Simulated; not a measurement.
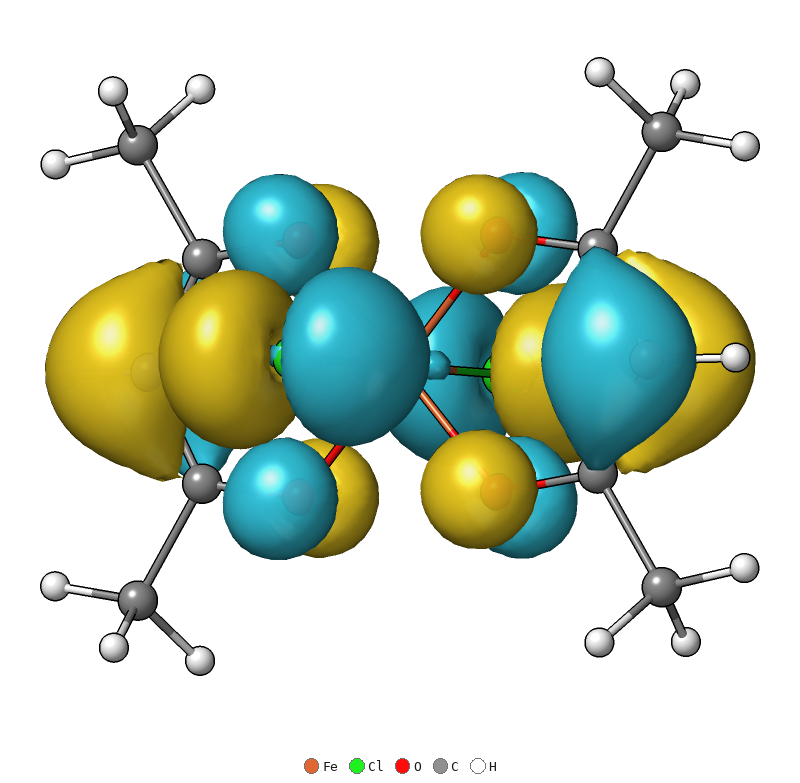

Figure. C$_{10}$H$_{14}$Cl$_{2}$FeO$_{4}$ (charge −1, doublet). The HOMO−1 (β) at ±0.08 Å⁻³ᐟ² (yellow and cyan are the two phases), seen at a tilt.

Geometry: PBE-D4/def2-SVP; ⟨S²⟩ = 0.90, above the pure value of 0.75.

All numbers below come from UKS PBE0-D4/def2-TZVP.

```xyz
31

Fe   -0.0002    0.0001   -0.0056
Cl   -0.0167   -0.0180    2.2845
Cl    0.0169    0.0181   -2.2949
O     1.9061   -0.1397    0.0049
C     2.6884    0.8654   -0.0008
C     4.1641    0.5109   -0.0167
C     2.2971    2.2237    0.0005
C     0.9523    2.6590    0.0022
C     0.6460    4.1455   -0.0093
O    -0.0778    1.9099    0.0072
H     4.8181    1.4022    0.0396
H     4.3886   -0.1658    0.8332
H     4.3954   -0.0521   -0.9451
H     3.0870    2.9882   -0.0037
H     1.5586    4.7701    0.0378
H    -0.0137    4.3913    0.8482
H     0.0805    4.3957   -0.9312
O    -1.9064    0.1396   -0.0144
C    -2.6886   -0.8654   -0.0017
C    -4.1643   -0.5112    0.0207
C    -2.2972   -2.2238   -0.0001
C    -0.9524   -2.6589   -0.0055
C    -0.6457   -4.1452    0.0109
O     0.0775   -1.9095   -0.0171
H    -4.8184   -1.4020   -0.0425
H    -4.3933    0.0420    0.9556
H    -4.3907    0.1742   -0.8216
H    -3.0870   -2.9885    0.0095
H    -1.5577   -4.7703   -0.0422
H    -0.0879   -4.3934    0.9381
H     0.0213   -4.3924   -0.8405
```

### What is the character of this orbital?

Its weight (Hirshfeld) is mainly on Cl2 (about 20 %), Cl3 (about 20 %), C7 (about 10 %), C21 (about 10 %), O10 (about 5 %), O24 (about 5 %), O18 (about 5 %) and O4 (about 5 %); it is gerade (even under inversion). Its energy is −2.97 eV.

Cost: the PBE0-D4/def2-TZVP single point behind this (31 atoms in its input) took 2.5 min on 8 threads of Arm Neoverse V2. Command: `dft run in.yaml --threads 8 --pin off --events-out ev --progress --plain --max-ram 19148MiB`. The host was shared with other jobs. The program was a development build.
